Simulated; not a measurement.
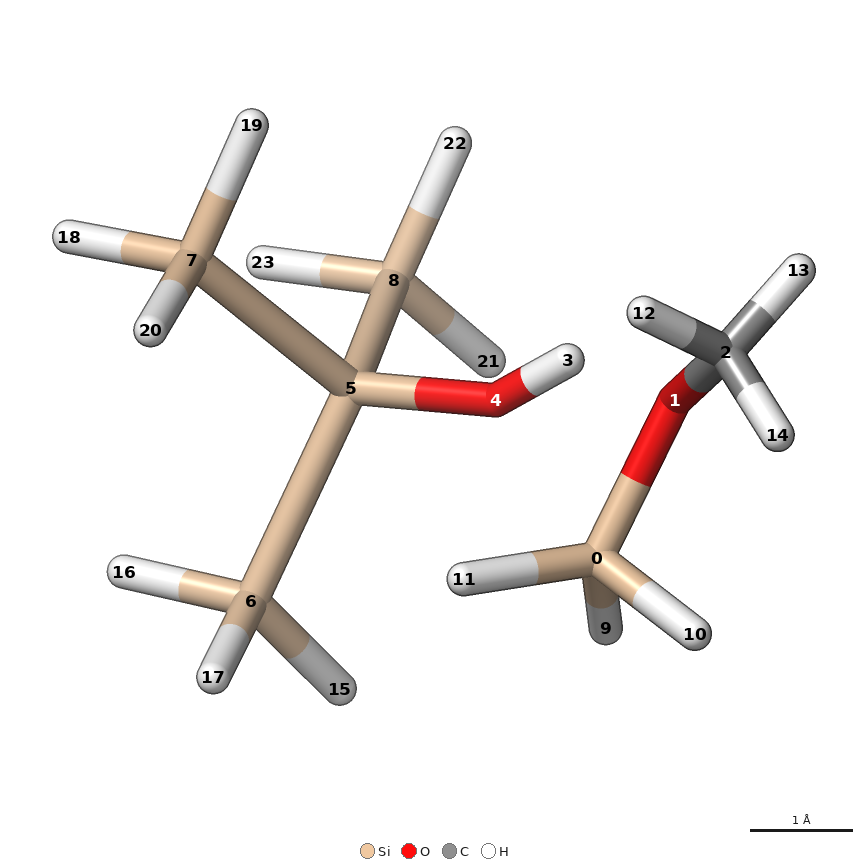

Starting geometry of the run. Atoms are numbered from 0, in the order of the input.

Input:

```yaml
crystal:
  periodic: [false, false, false]
  atoms:
    - {symbol: Si, position_ang: [-1.122522, -0.017608, -2.085443]}
    - {symbol: O, position_ang: [-2.292860, 0.719208, -1.028665]}
    - {symbol: C, position_ang: [-2.963717, 1.913211, -1.353306]}
    - {symbol: H, position_ang: [-1.350781, 0.421330, -0.088454]}
    - {symbol: O, position_ang: [-0.541856, -0.031048, -0.039369]}
    - {symbol: Si, position_ang: [0.824824, -0.464126, 0.797626]}
    - {symbol: Si, position_ang: [2.368767, -1.678248, -0.515164]}
    - {symbol: Si, position_ang: [1.924280, 1.442529, 1.592781]}
    - {symbol: Si, position_ang: [0.233332, -1.813851, 2.614122]}
    - {symbol: H, position_ang: [-0.952551, -1.503644, -2.019502]}
    - {symbol: H, position_ang: [-1.882024, 0.202304, -3.337936]}
    - {symbol: H, position_ang: [0.157740, 0.711675, -2.315021]}
    - {symbol: H, position_ang: [-2.325191, 2.779854, -1.162135]}
    - {symbol: H, position_ang: [-3.862321, 1.998732, -0.736423]}
    - {symbol: H, position_ang: [-3.253412, 1.903632, -2.407245]}
    - {symbol: H, position_ang: [1.815033, -2.968700, -1.007199]}
    - {symbol: H, position_ang: [3.529336, -1.983875, 0.374435]}
    - {symbol: H, position_ang: [2.874509, -0.898905, -1.676399]}
    - {symbol: H, position_ang: [3.061437, 1.035714, 2.462042]}
    - {symbol: H, position_ang: [0.982953, 2.270763, 2.395025]}
    - {symbol: H, position_ang: [2.447798, 2.277585, 0.477645]}
    - {symbol: H, position_ang: [-0.402296, -3.080927, 2.162030]}
    - {symbol: H, position_ang: [-0.724239, -1.094104, 3.497114]}
    - {symbol: H, position_ang: [1.453661, -2.141501, 3.399540]}
basis:
  gaussian: {orbitals: def2-TZVP}
hamiltonian: {xc: pbe0, dispersion: d4}
relax: {f_tol: 0.005, max_steps: 200}
```

It was started with:

```sh
dft run in.yaml --threads 4 --pin off --events-out ev --progress --plain --max-ram 41984MiB --backend cuda --devices 0, --max-vram 37GiB
```

Output (its end):

```
mean field -44762.36306843 eV, -1644.9865017455 hartree, gradient 2.1e-5 eV, S^2 0.000000; 1 other end points of the search recorded, 0 dependent functions left out
the calculation of the forces begins
reference -44762.36312306 eV, -1644.9865037530 hartree; 54, 54 occupied and 320, 320 virtual orbitals, 2526 factors
Total energy: -44762.99226135 eV, -1645.0096241588 hartree
Atom 0 at    -0.867340     1.043565    -2.859939 Å, force     0.000467    -0.002241     0.001579 eV/Å
Atom 1 at    -1.584402     0.717669    -1.401273 Å, force     0.000734     0.001783    -0.003700 eV/Å
Atom 2 at    -2.628199     1.524822    -0.883258 Å, force     0.002326    -0.001736     0.003234 eV/Å
Atom 3 at    -1.231643    -0.705760    -0.351827 Å, force    -0.001068     0.000017    -0.001153 eV/Å
Atom 4 at    -0.941275    -1.305892     0.355677 Å, force    -0.000005    -0.000619     0.000704 eV/Å
Atom 5 at     0.555457    -0.959321     0.969207 Å, force     0.000179    -0.001765    -0.000656 eV/Å
Atom 6 at     2.274409    -2.065184    -0.188385 Å, force     0.000946     0.000316    -0.001967 eV/Å
Atom 7 at     1.042262     1.337401     0.854697 Å, force     0.001121    -0.000316     0.001405 eV/Å
Atom 8 at     0.622413    -1.605581     3.218037 Å, force     0.001464     0.003414     0.001592 eV/Å
Atom 9 at     0.226695     0.057471    -2.993014 Å, force    -0.001156     0.000214     0.000150 eV/Å
Atom 10 at    -1.860503     0.893040    -3.956441 Å, force    -0.000290     0.000299    -0.000211 eV/Å
Atom 11 at    -0.348948     2.436066    -2.869970 Å, force     0.000362     0.000393    -0.000161 eV/Å
Atom 12 at    -2.299504     2.562376    -0.769478 Å, force     0.000712     0.002451    -0.000051 eV/Å
Atom 13 at    -2.902380     1.134272     0.097046 Å, force    -0.000526    -0.000603     0.000289 eV/Å
Atom 14 at    -3.506634     1.494671    -1.535240 Å, force    -0.002841    -0.000315    -0.001741 eV/Å
Atom 15 at     2.165120    -3.545500    -0.070733 Å, force    -0.000188     0.001945    -0.000131 eV/Å
Atom 16 at     3.592413    -1.645425     0.366385 Å, force    -0.000947    -0.000646    -0.000399 eV/Å
Atom 17 at     2.245571    -1.709658    -1.635685 Å, force     0.000292    -0.000717     0.002919 eV/Å
Atom 18 at     2.250738     1.636632     1.672416 Å, force     0.000074     0.000495    -0.000042 eV/Å
Atom 19 at    -0.089408     2.157858     1.372575 Å, force    -0.000412     0.000055     0.000242 eV/Å
Atom 20 at     1.319664     1.779263    -0.542193 Å, force    -0.000162    -0.000120    -0.000423 eV/Å
Atom 21 at     0.295955    -3.048879     3.375901 Å, force    -0.000184    -0.000888    -0.000404 eV/Å
Atom 22 at    -0.330629    -0.810844     4.040988 Å, force     0.000921    -0.001017    -0.000843 eV/Å
Atom 23 at     2.000070    -1.373062     3.734608 Å, force    -0.001818    -0.000399    -0.000230 eV/Å
Dipole moment:    -0.338713     0.461979    -0.353871 e Å
```

The PBE0-D4/def2-TZVP run behind this (24 atoms in its input) took 1.8 min of wall time on one NVIDIA H100 GPU, with 4 threads of AMD EPYC 7R13. The host and GPU were shared with other jobs. The program was a development build.
